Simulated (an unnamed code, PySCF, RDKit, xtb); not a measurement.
# CH2N: from the formula to a structure, part 2 of 2

Task: start from the formula CH2N (odd number of electrons), draw up candidate structures, narrow them down in stages, and characterise the one that lies lowest at 298.15 K.

xtb, the unnamed code and PySCF; isolated molecules.

## 13. Frequencies after a tight-binding relaxation (GFN2-xTB)

start.xyz reads:

```xyz
4
c528
C      0.177968    -0.186640    -0.223675
N      0.482750     0.777741     0.489520
H      0.334464    -0.170608    -1.310660
H     -0.261932    -1.099414     0.200137
```

On the command line:

```sh
$ xtb start.xyz --gfn 2 --ohess tight --uhf 1
```

The program printed, shortened:

```text
* xtb version 6.7.1
[...]
          :  # basis functions                  10          :
[...]
          :  # electrons                        11          :
[...]
          :  Hamiltonian                  GFN2-xTB          :
[...]
          :  net charge                          0          :
          :  unpaired electrons                  1          :
[...]
   *** convergence criteria satisfied after 10 iterations ***
[...]
   *** GEOMETRY OPTIMIZATION CONVERGED AFTER 6 ITERATIONS ***
[...]
   *** convergence criteria satisfied after 3 iterations ***
[...]
         ::                     SUMMARY                     ::
         :::::::::::::::::::::::::::::::::::::::::::::::::::::
         :: total energy              -5.957097918861 Eh    ::
         :: gradient norm              0.000037355964 Eh/a0 ::
         :: HOMO-LUMO gap              3.331435248907 eV    ::
         ::.................................................::
         :: SCC energy                -6.051935447576 Eh    ::
         :: -> isotropic ES            0.007898657088 Eh    ::
         :: -> anisotropic ES          0.000700066289 Eh    ::
         :: -> anisotropic XC          0.014824182664 Eh    ::
         :: -> dispersion             -0.000720414685 Eh    ::
         :: repulsion energy           0.094837528715 Eh    ::
         :: add. restraining           0.000000000000 Eh    ::
         :: total charge              -0.000000000000 e     ::
         :::::::::::::::::::::::::::::::::::::::::::::::::::::
[...]
         6        1.0000           -0.3699468             -10.0668 (HOMO)
         7                         -0.2475188              -6.7353 (LUMO)
[...]
     #   Z          covCN         q      C6AA      α(0)
     1   6 C        2.758     0.047    26.925     8.497
     2   7 N        0.910    -0.218    25.756     7.340
     3   1 H        0.924     0.085     1.924     2.169
     4   1 H        0.924     0.085     1.924     2.169
[...]
molecular dipole:
                 x           y           z       tot (Debye)
 q only:       -0.172      -0.543      -0.402
   full:       -0.292      -0.924      -0.684       3.015
molecular quadrupole (traceless):
[...]
          | TOTAL ENERGY               -5.957097918861 Eh   |
          | TOTAL ENTHALPY             -5.929134682036 Eh   |
          | TOTAL FREE ENERGY          -5.953893173827 Eh   |
          | GRADIENT NORM               0.000037357351 Eh/α |
[...]
```

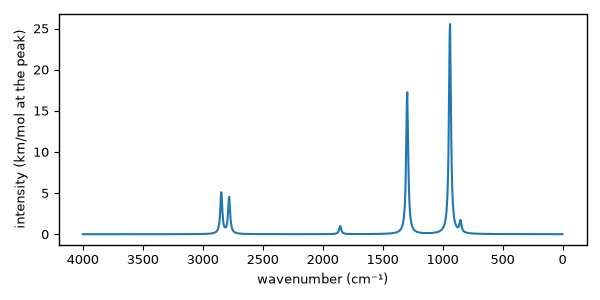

Harmonic infrared spectrum, unscaled, lines broadened by 10 cm⁻¹.

## 14. Electronic excitations (TD-CAM-B3LYP/def2-SVPD)

geometry.xyz reads:

```xyz
4
CH2N
C      0.177968    -0.186640    -0.223675
N      0.482750     0.777741     0.489520
H      0.334464    -0.170608    -1.310660
H     -0.261932    -1.099414     0.200137
```

input.py reads:

```python
# C=[N]
from pyscf import gto, dft, tdscf

mol = gto.M(
    atom='geometry.xyz',
    max_memory=1860,
    verbose=3,
    basis='def2-svpd',
    spin=1,
    charge=0,
)

mf = dft.UKS(mol)
mf.xc = 'cam-b3lyp'
mf = mf.density_fit(auxbasis='def2-universal-jkfit')
mf.grids.level = 2
mf.max_cycle = 100
mf.kernel()
if not mf.converged:
    mf = mf.newton().run(mf.mo_coeff, mf.mo_occ)

e_final = mf.e_tot
print(f'total energy: {e_final:.8f} hartree')

td = mf.TDA()
td.nstates = 5
td.kernel()
td.analyze()
roots = td.e * 27.211386
osc = td.oscillator_strength()
print('state   eV      nm      f')
for i, (w, f) in enumerate(zip(roots, osc), 1):
    print('%3d %9.4f %8.1f %9.5f' % (i, w, 1239.842 / w, f))
```

On the command line:

```sh
$ OMP_NUM_THREADS=1 python input.py
```

The program printed:

```text
WARN: HOMO -0.212285533464306 >= LUMO -0.212285533464306

converged SCF energy = -93.8666686935028  <S^2> = 0.76231619  2S+1 = 2.0122785
total energy: -93.86666869 hartree
Excitation energies (eV)
[4.06206239 4.59392475 4.66102752 5.49856978 7.35378143]

** Excitation energies and oscillator strengths **
state   eV      nm      f
  1    4.0621    305.2   0.00000
  2    4.5939    269.9   0.00611
  3    4.6610    266.0   0.00000
  4    5.4986    225.5   0.00021
  5    7.3538    168.6   0.01444
```

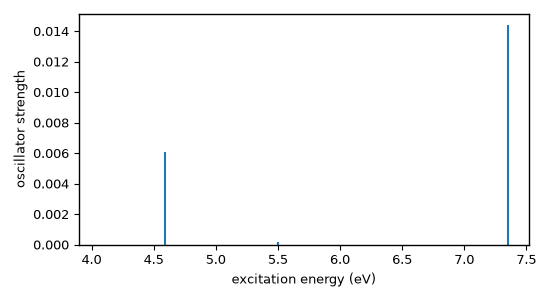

Vertical excitations as sticks.

The roots found:

```tsv
excited state	energy (eV)	strength
1	4.062	0.0000
2	4.594	0.0061
3	4.661	0.0000
4	5.499	0.0002
5	7.354	0.0144
```

## 15. The cation at the same geometry (PBE0/def2-TZVPD)

input.yaml reads:

```yaml
crystal:
  periodic: [false, false, false]
  atoms:
    - {symbol: C, position_ang: [0.177968, -0.186640, -0.223675]}
    - {symbol: N, position_ang: [0.482750, 0.777741, 0.489520]}
    - {symbol: H, position_ang: [0.334464, -0.170608, -1.310660]}
    - {symbol: H, position_ang: [-0.261932, -1.099414, 0.200137]}
basis:
  gaussian:
    orbitals: def2-TZVPD
total_charge: 1
hamiltonian:
  xc: {name: PBE0}
```

On the command line:

```sh
$ dft run input.yaml --threads 1 --pin off --max-ram 2610MiB --events-out events.jsonl --progress --plain --runs-dir runs
```

The program printed:

```text
Warning: RAYON_NUM_THREADS=1 ignored (pool sized by the plan → 1); use --threads N
[... 2 set-up lines as earlier in the session ...]
  parameter a = 0.25
  parameter kappa = 0.804
  parameter beta = 0.06672455060314922
  exchange = (1 - a)*pbe_x(kappa = kappa, mu = beta*pi^2/3) + a*exact_x
  correlation = pbe_c(beta = beta)
455 factors; their error is unknown
mean field evaluation 1: about -2540.1107 eV, gradient 4.4e1 eV
mean field evaluation 2: about -2540.2689 eV, gradient 4.2e1 eV
mean field evaluation 4: about -2544.5158 eV, gradient 1.1e0 eV
mean field evaluation 8: about -2544.5155 eV, gradient 4.9e-2 eV
mean field -2544.51548220 eV, -93.5092192364 hartree, gradient 1.3e-5 eV, S^2 0.000000; 0 other end points of the search recorded, 0 dependent functions left out
reference -2544.51550092 eV, -93.5092199243 hartree; 7, 7 occupied and 85, 85 virtual orbitals, 455 factors
Total energy: -2544.51550092 eV, -93.5092199243 hartree
```

Wall time 0.66 s (1 thread of Intel Xeon Platinum 8488C (Sapphire Rapids), shared host).

Difference from the parent: 10.74 eV. Only this spin of the product was run; a higher spin can lie lower.

## 16. The anion at the same geometry (PBE0/def2-TZVPD)

input.yaml reads:

```yaml
crystal:
  periodic: [false, false, false]
  atoms:
    - symbol: C
      position_ang: [0.177968, -0.186640, -0.223675]
    - symbol: N
      position_ang: [0.482750, 0.777741, 0.489520]
    - symbol: H
      position_ang: [0.334464, -0.170608, -1.310660]
    - symbol: H
      position_ang: [-0.261932, -1.099414, 0.200137]
basis:
  gaussian:
    orbitals: def2-TZVPD
total_charge: -1
hamiltonian:
  xc: pbe0
scf:
  lower_state_search: off
```

On the command line:

```sh
$ dft run input.yaml --threads 1 --pin off --max-ram 2610MiB --events-out events.jsonl --progress --plain --runs-dir runs
```

The program printed, shortened:

```text
Warning: RAYON_NUM_THREADS=1 ignored (pool sized by the plan → 1); use --threads N
[... 2 set-up lines as earlier in the session ...]
[...]
455 factors; their error is unknown
[...]
mean field -2555.41097940 eV, -93.9096213733 hartree, gradient 1.1e-6 eV, S^2 0.000000; 0 other end points of the search recorded, 0 dependent functions left out
reference -2555.41100330 eV, -93.9096222514 hartree; 8, 8 occupied and 84, 84 virtual orbitals, 455 factors
Total energy: -2555.41100330 eV, -93.9096222514 hartree
Checks for a lower state left out: stability, starts, cluster_reference, orbital_swaps, neighbouring_geometries, increment
```

Run time: 0.44 s. Hardware: 1 thread of Intel Xeon Platinum 8488C (Sapphire Rapids), shared host.

Parent less the species with the added electron: 0.16 eV.

## 17. Polarisability (PBE0/def2-SVPD)

calc.py reads:

```python
# C=[N]
import numpy
from pyscf import gto, dft
from pyscf.prop.polarizability import uks

molecule = gto.M(
    atom=[
    ('C', (0.177968, -0.186640, -0.223675)),
    ('N', (0.482750, 0.777741, 0.489520)),
    ('H', (0.334464, -0.170608, -1.310660)),
    ('H', (-0.261932, -1.099414, 0.200137)),
],
    verbose=3,
    spin=1,
    charge=0,
    max_memory=1860,
    basis='def2-svpd',
)

mf = dft.UKS(molecule, xc='pbe0')
mf = mf.density_fit(auxbasis='def2-universal-jkfit')
mf.max_cycle = 100
mf.grids.level = 3
mf.kernel()
if not mf.converged:
    mf = mf.newton().run(mf.mo_coeff, mf.mo_occ)

energy = mf.e_tot
print('E(%s) = %.9f' % ('PBE0', energy))
pol = uks.Polarizability(mf)
alpha = pol.polarizability()
print('isotropic polarizability %.4f bohr^3' % (numpy.trace(alpha) / 3))
alpha_w = pol.polarizability_with_freq(freq=0.0773)
```

On the command line:

```sh
$ OMP_NUM_THREADS=1 python calc.py
```

The program printed:

```text
WARN: HOMO -0.217639634826222 >= LUMO -0.217639634826222

converged SCF energy = -93.8008125632158  <S^2> = 0.76301692  2S+1 = 2.0129748
E(PBE0) = -93.800812563
isotropic polarizability 19.2752 bohr^3
```

## 18. The quartet at the same geometry (PBE0/def2-TZVPD)

input.yaml: that of step 16 with these lines changed.

```diff
@@ -14,6 +14,6 @@
     orbitals: def2-TZVPD
-total_charge: -1
 hamiltonian:
   xc: pbe0
-scf:
-  lower_state_search: off
+magnetization:
+  spin_polarized: true
+  initial_magnetization: 3
```

On the command line:

```sh
$ dft run input.yaml --threads 1 --pin off --max-ram 2610MiB --events-out events.jsonl --progress --plain --runs-dir runs
```

The program printed, shortened:

```text
Warning: RAYON_NUM_THREADS=1 ignored (pool sized by the plan → 1); use --threads N
[... 7 set-up lines as earlier in the session ...]
455 factors; their error is unknown
mean field evaluation 1: about -2547.8360 eV, gradient 2.3e1 eV
mean field evaluation 2: about -2548.1880 eV, gradient 2.0e1 eV
mean field evaluation 4: about -2550.1513 eV, gradient 8.2e-1 eV
mean field evaluation 8: about -2550.1553 eV, gradient 2.3e-1 eV
mean field evaluation 16: about -2549.2968 eV, gradient 8.0e0 eV
mean field -2550.15548859 eV, -93.7164856483 hartree, gradient 4.3e-5 eV, S^2 3.758826; 1 other end points of the search recorded, 0 dependent functions left out
reference -2550.15551494 eV, -93.7164866166 hartree; 9, 6 occupied and 83, 86 virtual orbitals, 455 factors
Total energy: -2550.15551494 eV, -93.7164866166 hartree
```

Wall time 1.5 s (1 thread of Intel Xeon Platinum 8488C (Sapphire Rapids), shared host).

It lies 5.10 eV above the doublet.

## 19. Stability of the SCF solution (PBE0/def2-SVP)

calc.py reads:

```python
# C=[N]
from pyscf import gto, dft

mol = gto.M(
    atom=[
    ('C', (0.177968, -0.186640, -0.223675)),
    ('N', (0.482750, 0.777741, 0.489520)),
    ('H', (0.334464, -0.170608, -1.310660)),
    ('H', (-0.261932, -1.099414, 0.200137)),
],
    max_memory=1860,
    spin=1,
    basis='def2-svp',
    verbose=3,
)

mf = dft.UKS(mol)
mf.xc = 'pbe0'
mf = mf.density_fit(auxbasis='def2-universal-jkfit')
mf.grids.level = 3
mf.max_cycle = 100
mf.kernel()
if not mf.converged:
    mf = mf.newton().run(mf.mo_coeff, mf.mo_occ)

e_tot = mf.e_tot
print('Final energy', e_tot)
mo_i, mo_e, stable_i, stable_e = mf.stability(internal=True, external=True, return_status=True)
print('stable: internal', stable_i, 'external', stable_e)
```

On the command line:

```sh
$ OMP_NUM_THREADS=1 python calc.py
```

The program printed:

```text
WARN: HOMO -0.217475426048771 >= LUMO -0.217475426048771

converged SCF energy = -93.7948697098071  <S^2> = 0.76277446  2S+1 = 2.0127339
Final energy -93.79486970980709
<class 'pyscf.df.df_jk.DFUKS'> wavefunction is stable in the internal stability analysis
<class 'pyscf.df.df_jk.DFUKS'> wavefunction is stable in the real -> complex stability analysis
<class 'pyscf.df.df_jk.DFUKS'> wavefunction has an UHF/UKS -> GHF/GKS instability
stable: internal True external False
```

The stability test raises a flag; for an open shell a flag towards a general spinor solution can be the free rotation of the spin.

## 20. Summary of results

What follows sums up all 2 parts.

```
                                                     quantity                                                                   value
                                       lowest structure found                                                     C=[N], doublet, C2v
                                                next finalist                               [CH]=N, doublet, 8.2 kcal/mol higher in G
                    share at equilibrium, among the finalists                                                                 100.0 %
                                                       funnel  12 starts, 4 minima at GFN2-xTB, 4 screening runs, 3 relaxed, 3 ranked
harmonic wavenumbers, lowest and highest (B3LYP-D4/def2-TZVP)                                                       935 and 3017 cm⁻¹
                          rotational constants, same geometry                                                9.554, 1.318, 1.158 cm⁻¹
                              dipole moment (PBE0/def2-TZVPD)                                                                  2.49 D
         HOMO energy (highest over α and β) (PBE0/def2-TZVPD)                                                                -7.81 eV
          LUMO energy (lowest over α and β) (PBE0/def2-TZVPD)                                                                -2.36 eV
                   lowest excitation (TD-CAM-B3LYP/def2-SVPD)                                                     4.06 eV (f = 0.000)
                 strongest of the states computed, same level                                                     7.35 eV (f = 0.014)
           vertical ionisation energy (to the singlet cation)                                                                10.74 eV
                                   vertical electron affinity                                                                 0.16 eV
                                vertical quartet less doublet                                                                +5.10 eV
```

The lowest structure found is `C=[N]`. Among the finalists first place is clear (8.2 kcal/mol); structures outside the list aren't covered. GFN2-xTB, HF/STO-3G, r2SCAN-D4/def2-SVP, B3LYP-D4/def2-TZVP, HF/def2-TZVPP and MP2/def2-TZVPP already put its bonding pattern lowest among the structures in one piece. The stability test raises a flag; for an open shell a flag towards a general spinor solution can be the free rotation of the spin. The search is not exhaustive (a finite list of starts, one conformer a finalist), so a lower isomer can't be ruled out.
